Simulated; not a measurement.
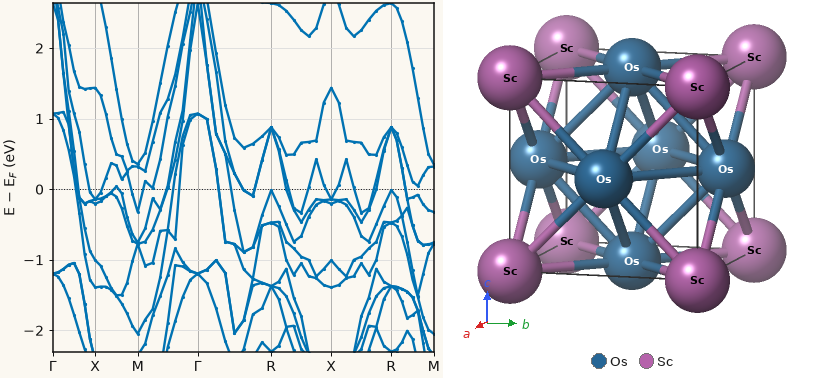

Write a caption that states what the plot shows.

Band structure of ScOs3, space group Pm-3m, 4 atoms in the cell, beside the structure. Level of theory: DFT with r2SCAN, PAW plane waves, no spin polarisation, 9×9×9 k mesh, 500 eV cutoff. Energies are counted from the Fermi level. The path runs straight from each named point to the next.

A metal: 5 bands cross the Fermi level along this path. Bands cross the Fermi level on every line of the path. At M the nearest levels lie 0.32 eV below and 0.32 eV above the Fermi level.

The structure was built from a prototype or by substitution, so it need not be a known phase. The cell is at −10 GPa in this functional. Spin-orbit coupling is left out, which matters for Os.

Time and hardware: the run behind this (4 atoms in its input) needed 37 s (wall time) on one thread (processor not recorded). The program was a development build.
